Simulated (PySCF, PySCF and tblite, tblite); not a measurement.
# C3H7AsBN: a path driven as rotation about a bond, and NMR exchange, part 2 of 2

PySCF and tblite. Atoms count from 0. The steps go on from the part before.

### Step 7. Shieldings, start: PBE0/pcSseg-1 in acetone

The job: settings as JSON, then the geometry in Å.

```
{"job": {"kind": "nmr", "xc": "PBE0", "basis": "pcSseg-1", "solvent": "acetone", "pop": false}, "charge": 0, "multiplicity": 1}
C      2.698271    -0.946724     0.475071
C      1.795342    -0.469663    -0.151346
C      0.654112     0.104475    -0.826418
B     -0.606192     0.365548     0.125460
N     -0.519287     0.008883     1.454398
As    -2.254907     1.291975    -0.623414
H      3.516558    -1.363697     0.981957
H      0.364783    -0.561595    -1.648241
H      0.962676     1.048777    -1.292652
H      0.306905    -0.415918     1.850394
H     -1.256350     0.144953     2.128696
H     -2.455696     0.262760    -1.702541
H     -3.210602     0.530711     0.258978
```

Log:

```text
coarse grid: 50480 points
cycle   1  E = -2433.1641284583  dE = -1.865e-01  |g| = 7.870e-01  |ddm| = 3.506e+00
cycle   2  E = -2433.1666845638  dE = -2.556e-03  |g| = 6.337e-01  |ddm| = 9.010e-01
cycle   3  E = -2433.2207178781  dE = -5.403e-02  |g| = 1.445e-01  |ddm| = 5.010e-01
cycle   4  E = -2433.2245604439  dE = -3.843e-03  |g| = 4.312e-02  |ddm| = 1.185e-01
cycle   5  E = -2433.2249461281  dE = -3.857e-04  |g| = 6.596e-03  |ddm| = 3.288e-02
cycle   6  E = -2433.2249555424  dE = -9.414e-06  |g| = 2.114e-03  |ddm| = 1.003e-02
final grid: 106504 points
cycle   7  E = -2433.2249148043  dE =  7.786e-07  |g| = 2.876e-03  |ddm| = 4.624e-03
cycle   8  E = -2433.2249114194  dE =  3.385e-06  |g| = 4.733e-03  |ddm| = 5.669e-03
cycle   9  E = -2433.2249164880  dE = -5.069e-06  |g| = 6.824e-04  |ddm| = 3.476e-03
cycle  10  E = -2433.2249165873  dE = -9.928e-08  |g| = 4.054e-05  |ddm| = 5.041e-04
cycle  11  E = -2433.2249165877  dE = -3.920e-10  |g| = 9.168e-06  |ddm| = 4.387e-05
converged SCF energy = -2433.2249165877

GIAO shielding tensors (ppm)
atom      isotropic    diamagn.    paramagn.     s11        s22        s33       span
  0 C      111.383     256.485    -145.102     37.715     41.685    254.749    217.034
  1 C       97.877     262.582    -164.706     -2.785      2.010    294.405    297.190
  2 C      172.856     254.746     -81.890    159.958    164.763    193.848     33.890
  3 B       53.595     189.536    -135.941     15.237     29.602    115.946    100.709
  4 N      137.939     318.010    -180.071     30.732    174.932    208.152    177.420
  5 As    1909.324    2878.252    -968.927   1736.837   1952.883   2038.253    301.416
  6 H       29.884      33.900      -4.016     24.166     24.749     40.738     16.572
  7 H       29.465      28.981       0.484     23.190     30.434     34.771     11.581
  8 H       29.371      28.181       1.190     23.064     30.495     34.555     11.491
  9 H       25.799      31.617      -5.818     19.896     25.177     32.325     12.429
 10 H       26.366      29.895      -3.529     20.500     25.241     33.357     12.857
 11 H       29.613      29.369       0.244     22.040     25.383     41.417     19.377
 12 H       29.439      29.442      -0.003     22.030     24.837     41.450     19.420
```

Wall time 17 s (1 thread of Arm Neoverse V1, shared host); peak memory 0.87 GiB.

This run: HOMO -7.14 eV, LUMO 0.29 eV; dipole 2.27 D.

### Step 8. Shieldings, saddle of leg 1: PBE0/pcSseg-1 in acetone

The job: settings as JSON, then the geometry in Å.

```
{"job": {"kind": "nmr", "xc": "PBE0", "basis": "pcSseg-1", "solvent": "acetone", "pop": false}, "charge": 0, "multiplicity": 1}
C      2.632731    -0.989843     0.414237
C      1.709355    -0.553803    -0.211594
C      0.542506    -0.016329    -0.874692
B     -0.652401     0.399705     0.102114
N     -0.612085     0.148951     1.537242
As    -2.250037     1.416452    -0.600916
H      3.465348    -1.376112     0.921790
H      0.172078    -0.760895    -1.591451
H      0.840529     0.853486    -1.475665
H      0.190375     0.579738     1.984682
H     -0.533271    -0.838082     1.757159
H     -2.282660     0.703354    -1.929442
H     -3.222467     0.433377    -0.033463
```

Log:

```text
coarse grid: 50480 points
cycle   1  E = -2433.1135974329  dE = -2.062e-01  |g| = 8.109e-01  |ddm| = 3.551e+00
cycle   2  E = -2433.1122316586  dE =  1.366e-03  |g| = 6.766e-01  |ddm| = 1.288e+00
cycle   3  E = -2433.1779309696  dE = -6.570e-02  |g| = 1.374e-01  |ddm| = 8.075e-01
cycle   4  E = -2433.1814897726  dE = -3.559e-03  |g| = 3.613e-02  |ddm| = 1.755e-01
cycle   5  E = -2433.1817426869  dE = -2.529e-04  |g| = 1.139e-02  |ddm| = 3.791e-02
cycle   6  E = -2433.1817709557  dE = -2.827e-05  |g| = 4.157e-03  |ddm| = 1.169e-02
cycle   7  E = -2433.1817751599  dE = -4.204e-06  |g| = 6.834e-04  |ddm| = 4.007e-03
final grid: 106504 points
cycle   8  E = -2433.1817921473  dE = -2.043e-08  |g| = 9.250e-04  |ddm| = 3.465e-03
cycle   9  E = -2433.1817919444  dE =  2.028e-07  |g| = 1.378e-03  |ddm| = 1.966e-03
cycle  10  E = -2433.1817922873  dE = -3.428e-07  |g| = 2.397e-04  |ddm| = 1.039e-03
cycle  11  E = -2433.1817922997  dE = -1.246e-08  |g| = 1.946e-05  |ddm| = 1.946e-04
cycle  12  E = -2433.1817922998  dE = -1.301e-10  |g| = 3.757e-06  |ddm| = 3.588e-05
converged SCF energy = -2433.1817922998

GIAO shielding tensors (ppm)
atom      isotropic    diamagn.    paramagn.     s11        s22        s33       span
  0 C      110.826     257.095    -146.269     38.111     40.927    253.440    215.328
  1 C       98.134     262.147    -164.013     -2.605      4.417    292.589    295.194
  2 C      159.511     258.060     -98.549    137.102    155.245    186.187     49.085
  3 B        0.117     185.783    -185.666    -81.421    -13.945     95.717    177.138
  4 N      211.099     317.405    -106.306    152.416    183.389    297.492    145.075
  5 As    1821.062    2879.334   -1058.272   1676.582   1756.523   2030.082    353.500
  6 H       29.930      34.095      -4.165     24.324     24.906     40.560     16.236
  7 H       28.852      29.352      -0.500     22.952     29.862     33.742     10.790
  8 H       28.608      28.849      -0.241     22.867     29.616     33.342     10.476
  9 H       30.148      30.831      -0.683     23.821     26.454     40.169     16.348
 10 H       30.184      31.033      -0.850     24.201     26.412     39.938     15.737
 11 H       28.737      29.421      -0.684     21.419     25.134     39.658     18.239
 12 H       29.090      29.280      -0.190     22.180     24.365     40.725     18.545
```

Run time: 17 s. Hardware: 1 thread of Arm Neoverse V1, shared host; peak memory 0.83 GiB.

Key values: HOMO -6.68 eV, LUMO -1.11 eV; dipole 1.86 D.

### Step 9. Single-point energy: PBE0/pcSseg-1 in acetone

The job: settings as JSON, then the geometry in Å.

```
{"job": {"kind": "sp", "xc": "PBE0", "basis": "pcSseg-1", "solvent": "acetone", "pop": false}, "charge": 0, "multiplicity": 1}
C      2.703166    -0.865065     0.380646
C      1.696198    -0.521561    -0.167241
C      0.481415    -0.089087    -0.821673
B     -0.694411     0.394166     0.135845
N     -0.653611     0.038564     1.540875
As    -2.165519     1.555638    -0.704673
H      3.583443    -1.170401     0.861638
H      0.092863    -0.931253    -1.410377
H      0.729363     0.694886    -1.550377
H     -1.405520    -0.555979     1.861676
H     -0.597999     0.824161     2.175335
H     -2.210307     0.752094    -1.973137
H     -3.278633     0.718882    -0.132579
```

Log:

```text
coarse grid: 50480 points
cycle   1  E = -2433.1109691065  dE = -2.159e-01  |g| = 8.127e-01  |ddm| = 3.547e+00
cycle   2  E = -2433.1077718035  dE =  3.197e-03  |g| = 6.841e-01  |ddm| = 1.236e+00
cycle   3  E = -2433.1761804733  dE = -6.841e-02  |g| = 1.415e-01  |ddm| = 7.842e-01
cycle   4  E = -2433.1800537632  dE = -3.873e-03  |g| = 3.297e-02  |ddm| = 1.783e-01
cycle   5  E = -2433.1802807389  dE = -2.270e-04  |g| = 5.169e-03  |ddm| = 3.690e-02
cycle   6  E = -2433.1802872840  dE = -6.545e-06  |g| = 1.395e-03  |ddm| = 9.165e-03
final grid: 106504 points
cycle   7  E = -2433.1802798854  dE = -1.057e-07  |g| = 1.667e-03  |ddm| = 4.731e-03
cycle   8  E = -2433.1802798493  dE =  3.605e-08  |g| = 1.950e-03  |ddm| = 3.282e-03
cycle   9  E = -2433.1802802280  dE = -3.787e-07  |g| = 7.486e-05  |ddm| = 1.531e-03
cycle  10  E = -2433.1802802296  dE = -1.675e-09  |g| = 2.089e-05  |ddm| = 1.258e-04
cycle  11  E = -2433.1802802297  dE = -1.019e-10  |g| = 8.023e-06  |ddm| = 2.499e-05
converged SCF energy = -2433.1802802297
```

Run time: 8.4 s. Hardware: 1 thread of Arm Neoverse V1, shared host; peak memory 0.65 GiB.

In short: HOMO -6.45 eV, LUMO -1.13 eV; dipole 1.90 D.

### Step 10. Kinetics and line shapes

The job: settings as JSON, then the geometry in Å.

```
{"job": {"smiles": "C#CCB(N)[AsH2]", "charge": 0, "mult": 1, "motion": "rotation", "what": "aminoborane", "atoms": [3, 4], "drives": [{"terms": [["t", [2, 3, 4, 9], 0.25], ["t", [2, 3, 4, 10], 0.25], ["t", [5, 3, 4, 9], 0.25], ["t", [5, 3, 4, 10], 0.25]], "by": 180, "n": 12}], "flip": [3, 4], "study": "path", "level": {"kind": "nmr", "xc": "PBE0", "basis": "pcSseg-1", "solvent": "acetone"}, "fields": [60, 270, 600], "first": 3, "seed": 450, "kind": "path"}, "charge": 0, "multiplicity": 1}
C      2.698271    -0.946724     0.475071
C      1.795342    -0.469663    -0.151346
C      0.654112     0.104475    -0.826418
B     -0.606192     0.365548     0.125460
N     -0.519287     0.008883     1.454398
As    -2.254907     1.291975    -0.623414
H      3.516558    -1.363697     0.981957
H      0.364783    -0.561595    -1.648241
H      0.962676     1.048777    -1.292652
H      0.306905    -0.415918     1.850394
H     -1.256350     0.144953     2.128696
H     -2.455696     0.262760    -1.702541
H     -3.210602     0.530711     0.258978
```

Log:

```text
stationary points (kcal/mol above the start)
  n  kind          group   xTB      DFT    lowest mode
  0  minimum      C1       0.00     0.00      35.4
  1  saddle       C1      21.52    27.05    -533.3
  2  saddle       C1      25.19    28.12    -631.9
  3  minimum      C1       0.00     0.00      35.6

GFN2-xTB energies: T/K, barrier G, reaction G (kcal/mol), k forward, k back (1/s)
 150.00    19.95     0.00   5.42e-17   5.46e-17
 200.00    19.95     0.00   1.33e-09   1.34e-09
 250.00    19.95     0.00   3.82e-05   3.84e-05
 298.15    19.95     0.00     0.0298       0.03
 350.00    19.95     0.00       5.14       5.16
 400.00    19.96     0.00        212        213
 500.00    19.98     0.00   4.03e+04   4.04e+04

PBE0/pcSseg-1 + D3(BJ), IEF-PCM acetone energies: T/K, barrier G, reaction G (kcal/mol), k forward, k back (1/s)
 150.00    25.48     0.00   5.24e-25   5.26e-25
 200.00    25.48     0.00   1.44e-15   1.45e-15
 250.00    25.48     0.00   7.18e-10    7.2e-10
 298.15    25.48     0.00    3.6e-06   3.61e-06
 350.00    25.48     0.00    0.00261    0.00261
 400.00    25.49     0.00      0.303      0.303
 500.00    25.51     0.00        244        245
```

Barriers by level (kcal/mol; entropies in cal/(mol K)). Zero-point and thermal terms come from xTB in every row. ΔG‡ leaves symmetry out; the rate counts equivalent paths (a factor of 2) and all 2 saddles; effective ΔG‡, where given, is the barrier that would give that rate by Eyring's equation alone:

```csv
level,ΔE‡,with zero-point,ΔH‡,ΔS‡,ΔG‡ (298 K),ΔE of reaction,k at 298 K (1/s),effective ΔG‡
GFN2-xTB,21.52,19.92,19.83,-0.4,19.95,0.00,0.03,19.53
"PBE0/pcSseg-1 + D3(BJ), IEF-PCM acetone",27.05,25.45,25.36,-0.4,25.48,0.00,3.6e-06,24.88
```

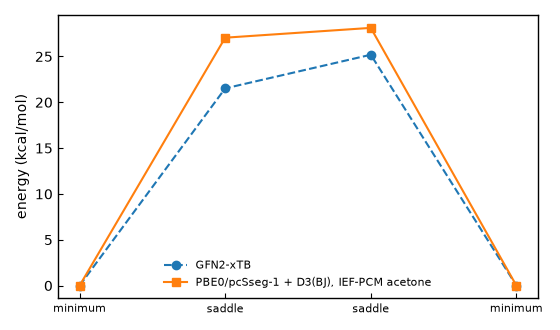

The xTB stationary points, at both levels.

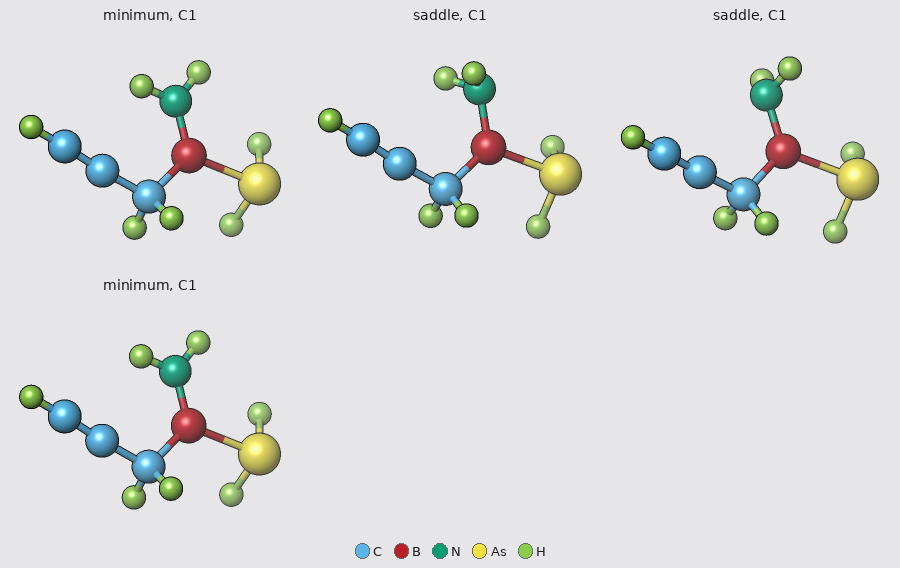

The stationary points in order.

Sites that the driver pairs across this motion, and where their lines would merge (no couplings; faster rotations or exchange between molecules can average them sooner):

```csv
nucleus,sites: shielding (ppm),proton frequency (MHz),spread (Hz),coalescence (K),lines at 298 K
$^{1}$H,H9: 25.80; H10: 26.37,60,34,479,2
$^{1}$H,H9: 25.80; H10: 26.37,270,153,506,2
$^{1}$H,H9: 25.80; H10: 26.37,600,340,522,2
```

### Step 11. What came out

This closing draws on all 2 parts.

```
                                         quantity                               value
barrier (PBE0/pcSseg-1 + D3(BJ), IEF-PCM acetone)  ΔE‡ 27.1, ΔG‡(298 K) 25.5 kcal/mol
                               barrier (GFN2-xTB)                   ΔE‡ 21.5 kcal/mol
                                    rate at 298 K                         3.6e-06 s⁻¹
                                  end of the path   the start, renumbered or mirrored
                        coalescence of $^{1}$H H9                    522 K at 600 MHz
```

The barrier is 27.1 kcal/mol at the DFT level (xTB: 21.5); with thermal terms and the count of paths the DFT value gives a rate of 3.6e-06 s⁻¹ at 298 K. An error of 1.4 kcal/mol changes that rate tenfold. The $^{1}$H lines of H9 and its partners, 340 Hz apart at 600 MHz, merge at 522 K, so by this path alone the exchange at 298 K is slow for them; other paths were not followed.
